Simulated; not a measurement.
CH8AsGaS (SMILES C[S][GaH2-][AsH3+])

```yaml
atoms:
  - { symbol: C, position_ang: [1.7592, 1.1745, -0.0015] }
  - { symbol: S, position_ang: [1.6255, -0.1238, 1.2640] }
  - { symbol: Ga, position_ang: [0.0995, -1.3438, 0.1044] }
  - { symbol: As, position_ang: [-2.0178, -0.1140, 0.0031] }
  - { symbol: H, position_ang: [2.1114, 0.7386, -0.9596] }
  - { symbol: H, position_ang: [2.4917, 1.9356, 0.3369] }
  - { symbol: H, position_ang: [0.7750, 1.6655, -0.1501] }
  - { symbol: H, position_ang: [0.6402, -1.6034, -1.3901] }
  - { symbol: H, position_ang: [-0.1351, -2.7543, 0.8449] }
  - { symbol: H, position_ang: [-3.1656, -1.0327, 0.5357] }
  - { symbol: H, position_ang: [-2.2921, 0.2928, -1.4815] }
  - { symbol: H, position_ang: [-1.8919, 1.1651, 0.8936] }
```

These are results of SCF r2SCAN0, Gaussian basis, not measurements.

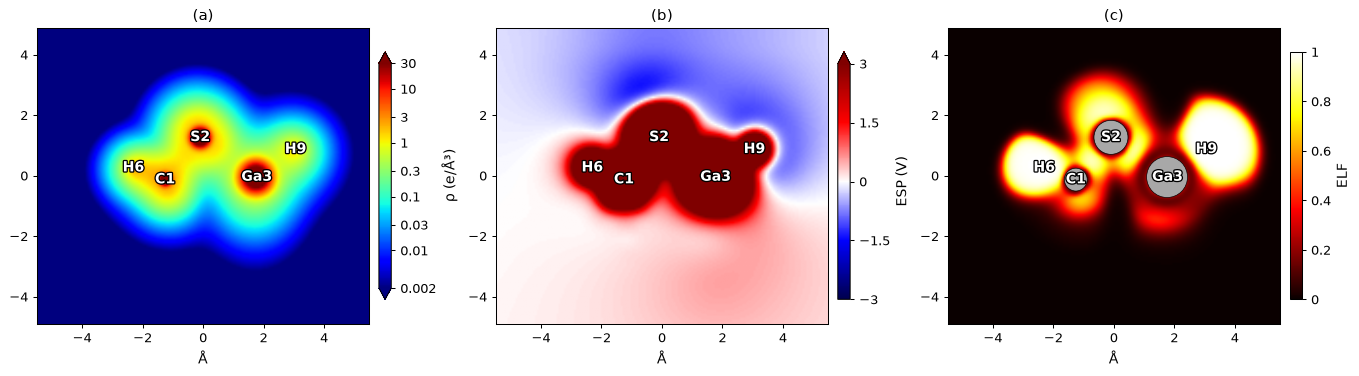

Figure 1. (a) total electron density; (b) electrostatic potential; (c) electron localisation function on the plane of atoms S2, C1 and H6. Grey discs cover the atomic cores in the ELF map.

Q: Interpret the plot.

A: Atoms in the plane: C, S, Ga and H. C–S (1.82 Å): the density is about 1.2 e/Å³ at the midpoint; the ELF peaks at about 0.90 between the atoms, as expected for a shared electron pair. Ga–S (2.27 Å): ρ at the midpoint is about 0.61 e/Å³; the ELF peaks at about 0.90 in the valence shell of S, 0.9 Å from its nucleus, and is about 0.70 at the midpoint. C–H (1.11 Å): the density is about 1.9 e/Å³ at the midpoint; the ELF climbs to about 1 towards the hydrogen, as it does in any bond to H (an ordinary covalent bond to hydrogen). Ga–H (1.61 Å): ρ is about 0.86 e/Å³ halfway; the ELF climbs to about 1 towards the hydrogen. The ELF also peaks beside S2, away from the bonds: lone-pair regions. In this plane, outside the dense part of the molecule, the potential is most negative (−1.4 V) near S2.

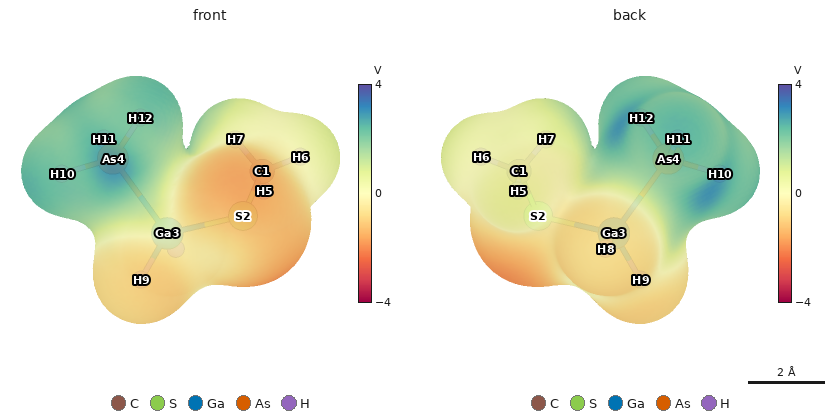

Figure 2. The electrostatic potential painted on the density surface at 0.004 e/bohr³, seen from the front and from behind; red is negative and blue positive.

Q: Which sites attract a positive test charge, and which a negative one?

A: A positive charge is drawn to the negative regions and a negative charge to the positive ones. The most negative region (about −1.9 V, or −44 kcal/mol for a unit charge) lies over S2, the most positive (about +3.0 V, or +69 kcal/mol for a unit charge) over As4.

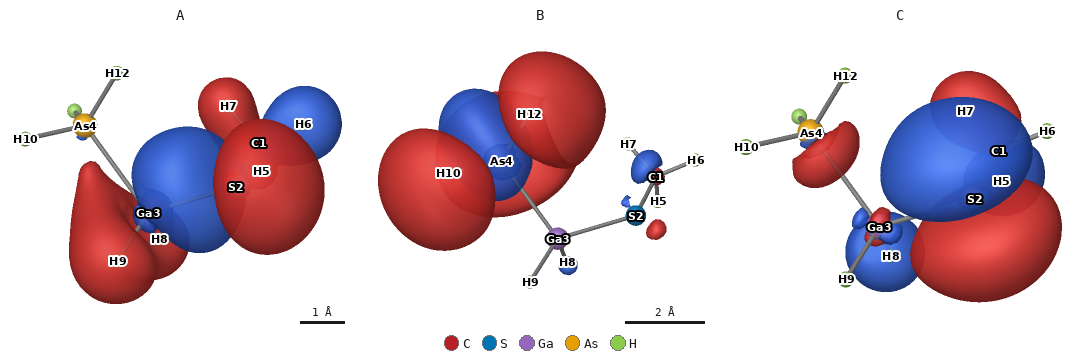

Figure 3. Three frontier orbitals at ±0.06 Å⁻³ᐟ² (blue and red are the two phases), in no order.

Q: Order the three orbitals by energy and name them.

A: A is the HOMO−1 (−7.32 eV). By Hirshfeld shares it lies mainly on S2 (about 60 %), Ga3 (about 20 %) and C1 (about 5 %). C is the HOMO (−6.10 eV). Its weight (Hirshfeld) is mainly on S2 (about 75 %) and Ga3 (about 5 %); largely a lone pair of S2. B is the LUMO (−1.34 eV). It lies mainly on As4 (about 40 %), H10 (about 20 %), H11 (about 15 %) and H12 (about 15 %).

Q: What is the HOMO–LUMO gap?

A: 4.76 eV between the orbital energies.

The run behind this (12 atoms in its input) needed 21 s of wall time on one thread of Arm Neoverse V2. The host was shared, so the time is rough. The program was a development build.
